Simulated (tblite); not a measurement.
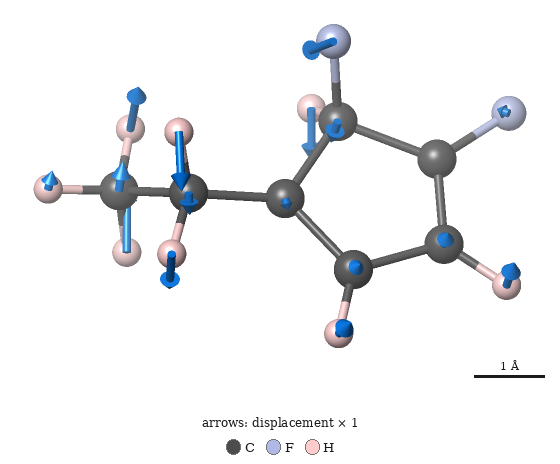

This is a relaxation of C$_{7}$H$_{8}$F$_{2}$ (charge +1, multiplicity 2). The starting structure is drawn; blue arrows show the displacements, at their true length. The two geometries are superimposed by the best rigid fit.

The picture is a ball-and-stick view, seen at a tilt.

Method: GFN2-xTB geometry optimisation, gas phase (tblite). 

**What happened in the run?**

After 116 geometry steps the energy has fallen by 0.364 eV. An H atom moves most after the best rigid fit: 1.02 Å. By element the largest moves are H 1.02 Å, F 0.95 Å, C 0.45 Å. Some distances before and after: C–C 1.442 → 1.387 Å, C–F 1.343 → 1.294 Å, C–C 1.342 → 1.372 Å, C–H 1.077 → 1.106 Å. Bond angles that change, for instance: C–C–C 112.2° → 117.5°, H–C–H 106.8° → 101.7°, C–C–F 123.6° → 127.4°. Among other motions, torsion angles change about C–C by about 50°. The run took 0.78 s on 1 thread of Arm Neoverse V1 (shared host).
